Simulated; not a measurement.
# Molecular dynamics of AlBNH$_{5}$ClOF (part 1 of 5)

AlBNH$_{5}$ClOF, computed with RKS BHLYP/def2-SVP.

It belongs to a series of runs on one base structure; here: dynamics from the highest image of the converged band. Figures and captions count atoms from 1; the log counts them from 0 in places.

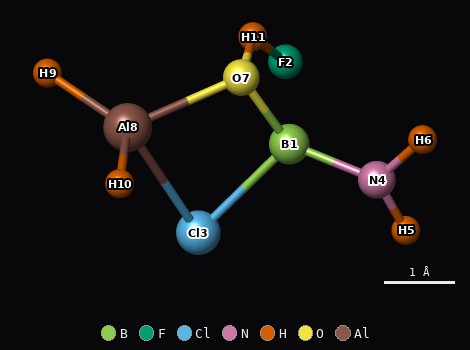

**Figure 1.** The input geometry (ball-and-stick view, seen at a tilt; atoms are numbered from 1 in the order of the input). Sticks mark near contacts.

**The input**
```yaml
crystal:
  periodic: [false, false, false]
  atoms:
    - { symbol: B, position_ang: [-0.291213, 0.415046, 0.315411] }
    - { symbol: F, position_ang: [-1.161365, -0.539966, 1.465832] }
    - { symbol: Cl, position_ang: [1.536935, -0.043856, 0.676054] }
    - { symbol: "N", position_ang: [-0.70177, 0.286104, -1.013196] }
    - { symbol: H, position_ang: [-0.396299, -0.470668, -1.596516] }
    - { symbol: H, position_ang: [-1.573184, 0.698409, -1.2971] }
    - { symbol: O, position_ang: [-0.600764, 1.506263, 1.166151] }
    - { symbol: Al, position_ang: [0.996271, 2.069519, 1.83213] }
    - { symbol: H, position_ang: [1.13428, 1.836999, 3.374892] }
    - { symbol: H, position_ang: [1.683767, 3.21061, 1.012326] }
    - { symbol: H, position_ang: [-1.151459, 0.56384, 1.731818] }
basis:
  gaussian: { orbitals: def2-SVP }
hamiltonian:
  xc: { name: BHLYP }
md:
  timestep: 0.5
  n_steps: 200
  ensemble: nve
  temperature: 300.0
  initial_velocities: maxwell_boltzmann
  seed: 9847
```

Machine: 4 threads of Arm Neoverse V2, 24 GiB of memory available, shared host.

Launch command:
```bash
dft run input.yaml --threads 4 --pin off --max-ram 5120MiB --backend cpu --events-out ev --progress --plain --runs-dir out
```

**What the program printed**
```
Engine: dft, aarch64-unknown-linux-gnu
Functional definition: BHLYP
  parameter a = 0.5
  exchange = (1 - a)*b88_x + a*exact_x
  correlation = lyp_c
1224 factors; integrals over basis functions are off by at most 3.2e-4 eV
mean field evaluation 1: about -26115.0193 eV, gradient 5.8e1 eV
mean field evaluation 2: about -26115.0279 eV, gradient 5.8e1 eV
mean field evaluation 4: about -26120.9742 eV, gradient 2.6e0 eV
mean field evaluation 8: about -26121.0976 eV, gradient 2.1e-1 eV
mean field evaluation 16: about -26121.0977 eV, gradient 3.1e-5 eV
mean field -26121.09770117 eV, -959.9326350022 hartree, gradient 3.1e-5 eV, S^2 0.000000; 0 other end points of the search recorded, 0 dependent functions left out
the calculation of the forces begins
reference -26121.09788145 eV, -959.9326416273 hartree; 32, 32 occupied and 85, 85 virtual orbitals, 1224 factors
md step     0: t =     0.00 fs  T =   300.0 K  F+E_penalty+E_count = -26121.09770117 eV  E_kin = 0.349002 eV  conserved = -26120.74869918 eV  (27 SCF iters)
these checks for a lower state are left out or cut short: starts, cluster_reference, orbital_swaps, neighbouring_geometries, increment
1224 factors; integrals over basis functions are off by at most 3.1e-4 eV
mean field -26121.09091990 eV, -959.9323857951 hartree, gradient 1.5e-5 eV, S^2 0.000000; 0 other end points of the search recorded, 0 dependent functions left out
the calculation of the forces begins
reference -26121.09110053 eV, -959.9323924332 hartree; 32, 32 occupied and 85, 85 virtual orbitals, 1224 factors
md step     1: t =     0.50 fs  T =   294.3 K  F+E_penalty+E_count = -26121.09091990 eV  E_kin = 0.342424 eV  conserved = -26120.74849622 eV  (33 SCF iters)
[... from here on the SCF iterations and repeated set-up lines of each step are left out, up to the last step ...]
md step     2: t =     1.00 fs  T =   279.5 K  F+E_penalty+E_count = -26121.07326719 eV  E_kin = 0.325165 eV  conserved = -26120.74810267 eV  (33 SCF iters)
md step     3: t =     1.50 fs  T =   260.5 K  F+E_penalty+E_count = -26121.05075448 eV  E_kin = 0.303062 eV  conserved = -26120.74769263 eV  (25 SCF iters)
md step     4: t =     2.00 fs  T =   242.7 K  F+E_penalty+E_count = -26121.02978604 eV  E_kin = 0.282387 eV  conserved = -26120.74739865 eV  (25 SCF iters)
md step     5: t =     2.50 fs  T =   230.1 K  F+E_penalty+E_count = -26121.01500777 eV  E_kin = 0.267714 eV  conserved = -26120.74729419 eV  (25 SCF iters)
md step     6: t =     3.00 fs  T =   224.1 K  F+E_penalty+E_count = -26121.00808039 eV  E_kin = 0.260683 eV  conserved = -26120.74739737 eV  (25 SCF iters)
md step     7: t =     3.50 fs  T =   223.2 K  F+E_penalty+E_count = -26121.00737548 eV  E_kin = 0.259702 eV  conserved = -26120.74767325 eV  (26 SCF iters)
md step     8: t =     4.00 fs  T =   224.0 K  F+E_penalty+E_count = -26121.00857482 eV  E_kin = 0.260546 eV  conserved = -26120.74802902 eV  (26 SCF iters)
md step     9: t =     4.50 fs  T =   221.7 K  F+E_penalty+E_count = -26121.00621280 eV  E_kin = 0.257897 eV  conserved = -26120.74831594 eV  (33 SCF iters)
md step    10: t =     5.00 fs  T =   212.9 K  F+E_penalty+E_count = -26120.99605721 eV  E_kin = 0.247693 eV  conserved = -26120.74836456 eV  (33 SCF iters)
md step    11: t =     5.50 fs  T =   197.4 K  F+E_penalty+E_count = -26120.97768445 eV  E_kin = 0.229606 eV  conserved = -26120.74807855 eV  (33 SCF iters)
md step    12: t =     6.00 fs  T =   179.0 K  F+E_penalty+E_count = -26120.95580180 eV  E_kin = 0.208253 eV  conserved = -26120.74754865 eV  (34 SCF iters)
md step    13: t =     6.50 fs  T =   164.7 K  F+E_penalty+E_count = -26120.93869474 eV  E_kin = 0.191629 eV  conserved = -26120.74706598 eV  (33 SCF iters)
md step    14: t =     7.00 fs  T =   160.6 K  F+E_penalty+E_count = -26120.93376144 eV  E_kin = 0.186819 eV  conserved = -26120.74694289 eV  (33 SCF iters)
md step    15: t =     7.50 fs  T =   168.2 K  F+E_penalty+E_count = -26120.94289921 eV  E_kin = 0.195654 eV  conserved = -26120.74724560 eV  (33 SCF iters)
md step    16: t =     8.00 fs  T =   183.8 K  F+E_penalty+E_count = -26120.96151654 eV  E_kin = 0.213778 eV  conserved = -26120.74773853 eV  (33 SCF iters)
md step    17: t =     8.50 fs  T =   201.1 K  F+E_penalty+E_count = -26120.98199660 eV  E_kin = 0.233901 eV  conserved = -26120.74809588 eV  (29 SCF iters)
md step    18: t =     9.00 fs  T =   215.3 K  F+E_penalty+E_count = -26120.99860682 eV  E_kin = 0.250464 eV  conserved = -26120.74814242 eV  (33 SCF iters)
md step    19: t =     9.50 fs  T =   225.6 K  F+E_penalty+E_count = -26121.01031861 eV  E_kin = 0.262408 eV  conserved = -26120.74791070 eV  (33 SCF iters)
md step    20: t =    10.00 fs  T =   234.6 K  F+E_penalty+E_count = -26121.02050537 eV  E_kin = 0.272951 eV  conserved = -26120.74755424 eV  (33 SCF iters)
md step    21: t =    10.50 fs  T =   247.1 K  F+E_penalty+E_count = -26121.03469094 eV  E_kin = 0.287450 eV  conserved = -26120.74724090 eV  (33 SCF iters)
md step    22: t =    11.00 fs  T =   267.2 K  F+E_penalty+E_count = -26121.05794338 eV  E_kin = 0.310850 eV  conserved = -26120.74709324 eV  (33 SCF iters)
md step    23: t =    11.50 fs  T =   297.2 K  F+E_penalty+E_count = -26121.09290097 eV  E_kin = 0.345733 eV  conserved = -26120.74716752 eV  (33 SCF iters)
md step    24: t =    12.00 fs  T =   336.4 K  F+E_penalty+E_count = -26121.13883412 eV  E_kin = 0.391389 eV  conserved = -26120.74744538 eV  (33 SCF iters)
md step    25: t =    12.50 fs  T =   381.7 K  F+E_penalty+E_count = -26121.19189663 eV  E_kin = 0.444064 eV  conserved = -26120.74783288 eV  (33 SCF iters)
md step    26: t =    13.00 fs  T =   428.4 K  F+E_penalty+E_count = -26121.24657258 eV  E_kin = 0.498396 eV  conserved = -26120.74817686 eV  (32 SCF iters)
md step    27: t =    13.50 fs  T =   472.5 K  F+E_penalty+E_count = -26121.29800788 eV  E_kin = 0.549687 eV  conserved = -26120.74832091 eV  (32 SCF iters)
md step    28: t =    14.00 fs  T =   512.5 K  F+E_penalty+E_count = -26121.34436869 eV  E_kin = 0.596181 eV  conserved = -26120.74818760 eV  (32 SCF iters)
md step    29: t =    14.50 fs  T =   550.3 K  F+E_penalty+E_count = -26121.38798025 eV  E_kin = 0.640134 eV  conserved = -26120.74784675 eV  (33 SCF iters)
md step    30: t =    15.00 fs  T =   590.3 K  F+E_penalty+E_count = -26121.43425224 eV  E_kin = 0.686745 eV  conserved = -26120.74750725 eV  (33 SCF iters)
md step    31: t =    15.50 fs  T =   637.1 K  F+E_penalty+E_count = -26121.48852085 eV  E_kin = 0.741107 eV  conserved = -26120.74741397 eV  (33 SCF iters)
md step    32: t =    16.00 fs  T =   691.7 K  F+E_penalty+E_count = -26121.55238579 eV  E_kin = 0.804701 eV  conserved = -26120.74768450 eV  (32 SCF iters)
md step    33: t =    16.50 fs  T =   751.1 K  F+E_penalty+E_count = -26121.62198886 eV  E_kin = 0.873792 eV  conserved = -26120.74819735 eV  (32 SCF iters)
md step    34: t =    17.00 fs  T =   809.0 K  F+E_penalty+E_count = -26121.68982630 eV  E_kin = 0.941162 eV  conserved = -26120.74866443 eV  (32 SCF iters)
md step    35: t =    17.50 fs  T =   859.7 K  F+E_penalty+E_count = -26121.74902022 eV  E_kin = 1.000174 eV  conserved = -26120.74884631 eV  (28 SCF iters)
md step    36: t =    18.00 fs  T =   901.0 K  F+E_penalty+E_count = -26121.79693192 eV  E_kin = 1.048225 eV  conserved = -26120.74870698 eV  (32 SCF iters)
md step    37: t =    18.50 fs  T =   934.7 K  F+E_penalty+E_count = -26121.83581092 eV  E_kin = 1.087418 eV  conserved = -26120.74839252 eV  (32 SCF iters)
md step    38: t =    19.00 fs  T =   964.9 K  F+E_penalty+E_count = -26121.87066638 eV  E_kin = 1.122555 eV  conserved = -26120.74811091 eV  (32 SCF iters)
md step    39: t =    19.50 fs  T =   995.5 K  F+E_penalty+E_count = -26121.90609175 eV  E_kin = 1.158066 eV  conserved = -26120.74802525 eV  (32 SCF iters)
md step    40: t =    20.00 fs  T =  1027.6 K  F+E_penalty+E_count = -26121.94368764 eV  E_kin = 1.195483 eV  conserved = -26120.74820422 eV  (32 SCF iters)
md step    41: t =    20.50 fs  T =  1059.3 K  F+E_penalty+E_count = -26121.98095182 eV  E_kin = 1.232342 eV  conserved = -26120.74860997 eV  (32 SCF iters)
md step    42: t =    21.00 fs  T =  1085.5 K  F+E_penalty+E_count = -26122.01188377 eV  E_kin = 1.262776 eV  conserved = -26120.74910805 eV  (32 SCF iters)
md step    43: t =    21.50 fs  T =  1099.9 K  F+E_penalty+E_count = -26122.02910541 eV  E_kin = 1.279591 eV  conserved = -26120.74951394 eV  (32 SCF iters)
md step    44: t =    22.00 fs  T =  1097.7 K  F+E_penalty+E_count = -26122.02673405 eV  E_kin = 1.277054 eV  conserved = -26120.74967982 eV  (32 SCF iters)
md step    45: t =    22.50 fs  T =  1077.1 K  F+E_penalty+E_count = -26122.00266326 eV  E_kin = 1.253083 eV  conserved = -26120.74957980 eV  (32 SCF iters)
md step    46: t =    23.00 fs  T =  1039.8 K  F+E_penalty+E_count = -26121.95899438 eV  E_kin = 1.209684 eV  conserved = -26120.74931019 eV  (32 SCF iters)
md step    47: t =    23.50 fs  T =   990.0 K  F+E_penalty+E_count = -26121.90064394 eV  E_kin = 1.151659 eV  conserved = -26120.74898543 eV  (31 SCF iters)
md step    48: t =    24.00 fs  T =   932.6 K  F+E_penalty+E_count = -26121.83356496 eV  E_kin = 1.084904 eV  conserved = -26120.74866106 eV  (32 SCF iters)
md step    49: t =    24.50 fs  T =   872.7 K  F+E_penalty+E_count = -26121.76366838 eV  E_kin = 1.015294 eV  conserved = -26120.74837402 eV  (32 SCF iters)
md step    50: t =    25.00 fs  T =   814.8 K  F+E_penalty+E_count = -26121.69609460 eV  E_kin = 0.947929 eV  conserved = -26120.74816536 eV  (32 SCF iters)
md step    51: t =    25.50 fs  T =   762.1 K  F+E_penalty+E_count = -26121.63461346 eV  E_kin = 0.886598 eV  conserved = -26120.74801573 eV  (32 SCF iters)
md step    52: t =    26.00 fs  T =   717.0 K  F+E_penalty+E_count = -26121.58195996 eV  E_kin = 0.834129 eV  conserved = -26120.74783080 eV  (32 SCF iters)
md step    53: t =    26.50 fs  T =   682.2 K  F+E_penalty+E_count = -26121.54121384 eV  E_kin = 0.793667 eV  conserved = -26120.74754681 eV  (28 SCF iters)
md step    54: t =    27.00 fs  T =   661.5 K  F+E_penalty+E_count = -26121.51673716 eV  E_kin = 0.769516 eV  conserved = -26120.74722129 eV  (33 SCF iters)
md step    55: t =    27.50 fs  T =   658.8 K  F+E_penalty+E_count = -26121.51337216 eV  E_kin = 0.766369 eV  conserved = -26120.74700269 eV  (33 SCF iters)
md step    56: t =    28.00 fs  T =   676.7 K  F+E_penalty+E_count = -26121.53427681 eV  E_kin = 0.787246 eV  conserved = -26120.74703033 eV  (32 SCF iters)
md step    57: t =    28.50 fs  T =   714.7 K  F+E_penalty+E_count = -26121.57884130 eV  E_kin = 0.831487 eV  conserved = -26120.74735440 eV  (33 SCF iters)
md step    58: t =    29.00 fs  T =   768.5 K  F+E_penalty+E_count = -26121.64192328 eV  E_kin = 0.894015 eV  conserved = -26120.74790819 eV  (33 SCF iters)
md step    59: t =    29.50 fs  T =   830.7 K  F+E_penalty+E_count = -26121.71486406 eV  E_kin = 0.966333 eV  conserved = -26120.74853091 eV  (32 SCF iters)
md step    60: t =    30.00 fs  T =   893.0 K  F+E_penalty+E_count = -26121.78793472 eV  E_kin = 1.038896 eV  conserved = -26120.74903890 eV  (32 SCF iters)
md step    61: t =    30.50 fs  T =   948.8 K  F+E_penalty+E_count = -26121.85309046 eV  E_kin = 1.103757 eV  conserved = -26120.74933396 eV  (32 SCF iters)
md step    62: t =    31.00 fs  T =   993.7 K  F+E_penalty+E_count = -26121.90543174 eV  E_kin = 1.155961 eV  conserved = -26120.74947076 eV  (32 SCF iters)
md step    63: t =    31.50 fs  T =  1025.4 K  F+E_penalty+E_count = -26121.94245499 eV  E_kin = 1.192875 eV  conserved = -26120.74958007 eV  (32 SCF iters)
md step    64: t =    32.00 fs  T =  1042.3 K  F+E_penalty+E_count = -26121.96227169 eV  E_kin = 1.212592 eV  conserved = -26120.74967925 eV  (32 SCF iters)
md step    65: t =    32.50 fs  T =  1043.4 K  F+E_penalty+E_count = -26121.96341637 eV  E_kin = 1.213802 eV  conserved = -26120.74961458 eV  (32 SCF iters)
md step    66: t =    33.00 fs  T =  1029.5 K  F+E_penalty+E_count = -26121.94694856 eV  E_kin = 1.197683 eV  conserved = -26120.74926570 eV  (31 SCF iters)
md step    67: t =    33.50 fs  T =  1005.1 K  F+E_penalty+E_count = -26121.91803941 eV  E_kin = 1.169292 eV  conserved = -26120.74874712 eV  (31 SCF iters)
md step    68: t =    34.00 fs  T =   976.5 K  F+E_penalty+E_count = -26121.88432940 eV  E_kin = 1.136020 eV  conserved = -26120.74830909 eV  (31 SCF iters)
md step    69: t =    34.50 fs  T =   949.3 K  F+E_penalty+E_count = -26121.85239811 eV  E_kin = 1.104322 eV  conserved = -26120.74807632 eV  (31 SCF iters)
md step    70: t =    35.00 fs  T =   926.6 K  F+E_penalty+E_count = -26121.82590053 eV  E_kin = 1.077921 eV  conserved = -26120.74797911 eV  (32 SCF iters)
md step    71: t =    35.50 fs  T =   909.9 K  F+E_penalty+E_count = -26121.80641086 eV  E_kin = 1.058499 eV  conserved = -26120.74791228 eV  (29 SCF iters)
md step    72: t =    36.00 fs  T =   900.0 K  F+E_penalty+E_count = -26121.79488271 eV  E_kin = 1.047016 eV  conserved = -26120.74786645 eV  (32 SCF iters)
md step    73: t =    36.50 fs  T =   897.4 K  F+E_penalty+E_count = -26121.79183646 eV  E_kin = 1.043931 eV  conserved = -26120.74790542 eV  (32 SCF iters)
md step    74: t =    37.00 fs  T =   901.2 K  F+E_penalty+E_count = -26121.79651880 eV  E_kin = 1.048454 eV  conserved = -26120.74806437 eV  (32 SCF iters)
md step    75: t =    37.50 fs  T =   909.6 K  F+E_penalty+E_count = -26121.80644020 eV  E_kin = 1.058149 eV  conserved = -26120.74829145 eV  (32 SCF iters)
md step    76: t =    38.00 fs  T =   919.5 K  F+E_penalty+E_count = -26121.81818342 eV  E_kin = 1.069719 eV  conserved = -26120.74846399 eV  (32 SCF iters)
md step    77: t =    38.50 fs  T =   929.0 K  F+E_penalty+E_count = -26121.82919474 eV  E_kin = 1.080713 eV  conserved = -26120.74848207 eV  (32 SCF iters)
md step    78: t =    39.00 fs  T =   937.6 K  F+E_penalty+E_count = -26121.83915432 eV  E_kin = 1.090770 eV  conserved = -26120.74838457 eV  (32 SCF iters)
md step    79: t =    39.50 fs  T =   946.3 K  F+E_penalty+E_count = -26121.84927668 eV  E_kin = 1.100906 eV  conserved = -26120.74837056 eV  (32 SCF iters)
md step    80: t =    40.00 fs  T =   954.8 K  F+E_penalty+E_count = -26121.85938374 eV  E_kin = 1.110757 eV  conserved = -26120.74862701 eV  (32 SCF iters)
md step    81: t =    40.50 fs  T =   959.5 K  F+E_penalty+E_count = -26121.86531167 eV  E_kin = 1.116224 eV  conserved = -26120.74908806 eV  (32 SCF iters)
md step    82: t =    41.00 fs  T =   954.7 K  F+E_penalty+E_count = -26121.86002436 eV  E_kin = 1.110603 eV  conserved = -26120.74942118 eV  (32 SCF iters)
md step    83: t =    41.50 fs  T =   936.3 K  F+E_penalty+E_count = -26121.83851026 eV  E_kin = 1.089193 eV  conserved = -26120.74931687 eV  (32 SCF iters)
md step    84: t =    42.00 fs  T =   905.6 K  F+E_penalty+E_count = -26121.80227772 eV  E_kin = 1.053490 eV  conserved = -26120.74878747 eV  (32 SCF iters)
md step    85: t =    42.50 fs  T =   869.1 K  F+E_penalty+E_count = -26121.75917999 eV  E_kin = 1.011022 eV  conserved = -26120.74815791 eV  (32 SCF iters)
md step    86: t =    43.00 fs  T =   834.6 K  F+E_penalty+E_count = -26121.71865854 eV  E_kin = 0.970882 eV  conserved = -26120.74777606 eV  (32 SCF iters)
md step    87: t =    43.50 fs  T =   807.0 K  F+E_penalty+E_count = -26121.68654947 eV  E_kin = 0.938800 eV  conserved = -26120.74774944 eV  (32 SCF iters)
md step    88: t =    44.00 fs  T =   786.8 K  F+E_penalty+E_count = -26121.66330936 eV  E_kin = 0.915360 eV  conserved = -26120.74794950 eV  (32 SCF iters)
md step    89: t =    44.50 fs  T =   771.5 K  F+E_penalty+E_count = -26121.64575314 eV  E_kin = 0.897552 eV  conserved = -26120.74820105 eV  (32 SCF iters)
md step    90: t =    45.00 fs  T =   757.5 K  F+E_penalty+E_count = -26121.62969398 eV  E_kin = 0.881285 eV  conserved = -26120.74840928 eV  (28 SCF iters)
md step    91: t =    45.50 fs  T =   741.9 K  F+E_penalty+E_count = -26121.61159912 eV  E_kin = 0.863067 eV  conserved = -26120.74853180 eV  (33 SCF iters)
md step    92: t =    46.00 fs  T =   722.9 K  F+E_penalty+E_count = -26121.58945462 eV  E_kin = 0.840942 eV  conserved = -26120.74851255 eV  (33 SCF iters)
md step    93: t =    46.50 fs  T =   700.9 K  F+E_penalty+E_count = -26121.56370589 eV  E_kin = 0.815425 eV  conserved = -26120.74828065 eV  (33 SCF iters)
md step    94: t =    47.00 fs  T =   679.4 K  F+E_penalty+E_count = -26121.53823208 eV  E_kin = 0.790395 eV  conserved = -26120.74783677 eV  (33 SCF iters)
md step    95: t =    47.50 fs  T =   664.3 K  F+E_penalty+E_count = -26121.52010347 eV  E_kin = 0.772756 eV  conserved = -26120.74734749 eV  (33 SCF iters)
md step    96: t =    48.00 fs  T =   661.7 K  F+E_penalty+E_count = -26121.51686317 eV  E_kin = 0.769752 eV  conserved = -26120.74711106 eV  (33 SCF iters)
md step    97: t =    48.50 fs  T =   674.5 K  F+E_penalty+E_count = -26121.53202148 eV  E_kin = 0.784682 eV  conserved = -26120.74733927 eV  (33 SCF iters)
md step    98: t =    49.00 fs  T =   699.8 K  F+E_penalty+E_count = -26121.56199503 eV  E_kin = 0.814055 eV  conserved = -26120.74793962 eV  (33 SCF iters)
md step    99: t =    49.50 fs  T =   729.8 K  F+E_penalty+E_count = -26121.59758870 eV  E_kin = 0.849042 eV  conserved = -26120.74854659 eV  (32 SCF iters)
md step   100: t =    50.00 fs  T =   757.0 K  F+E_penalty+E_count = -26121.62949098 eV  E_kin = 0.880699 eV  conserved = -26120.74879213 eV  (32 SCF iters)
md step   101: t =    50.50 fs  T =   778.2 K  F+E_penalty+E_count = -26121.65384906 eV  E_kin = 0.905297 eV  conserved = -26120.74855220 eV  (32 SCF iters)
md step   102: t =    51.00 fs  T =   796.2 K  F+E_penalty+E_count = -26121.67421863 eV  E_kin = 0.926219 eV  conserved = -26120.74799984 eV  (33 SCF iters)
md step   103: t =    51.50 fs  T =   817.9 K  F+E_penalty+E_count = -26121.69900165 eV  E_kin = 0.951527 eV  conserved = -26120.74747496 eV  (33 SCF iters)
md step   104: t =    52.00 fs  T =   850.2 K  F+E_penalty+E_count = -26121.73629346 eV  E_kin = 0.989022 eV  conserved = -26120.74727136 eV  (34 SCF iters)
md step   105: t =    52.50 fs  T =   895.6 K  F+E_penalty+E_count = -26121.78935642 eV  E_kin = 1.041877 eV  conserved = -26120.74747986 eV  (33 SCF iters)
md step   106: t =    53.00 fs  T =   951.7 K  F+E_penalty+E_count = -26121.85509532 eV  E_kin = 1.107103 eV  conserved = -26120.74799187 eV  (34 SCF iters)
md step   107: t =    53.50 fs  T =  1011.7 K  F+E_penalty+E_count = -26121.92558720 eV  E_kin = 1.176970 eV  conserved = -26120.74861700 eV  (32 SCF iters)
md step   108: t =    54.00 fs  T =  1067.5 K  F+E_penalty+E_count = -26121.99105244 eV  E_kin = 1.241883 eV  conserved = -26120.74916916 eV  (28 SCF iters)
md step   109: t =    54.50 fs  T =  1111.8 K  F+E_penalty+E_count = -26122.04289310 eV  E_kin = 1.293404 eV  conserved = -26120.74948870 eV  (32 SCF iters)
md step   110: t =    55.00 fs  T =  1140.5 K  F+E_penalty+E_count = -26122.07628980 eV  E_kin = 1.326824 eV  conserved = -26120.74946575 eV  (33 SCF iters)
md step   111: t =    55.50 fs  T =  1154.2 K  F+E_penalty+E_count = -26122.09185186 eV  E_kin = 1.342732 eV  conserved = -26120.74911940 eV  (32 SCF iters)
md step   112: t =    56.00 fs  T =  1157.4 K  F+E_penalty+E_count = -26122.09515563 eV  E_kin = 1.346489 eV  conserved = -26120.74866621 eV  (33 SCF iters)
```

Cost: the BHLYP/def2-SVP dynamics run behind this (11 atoms in its input) took 5.8 min of wall time on 4 threads of Arm Neoverse V2. The machine was shared, so the time is rough. The program was a development build.
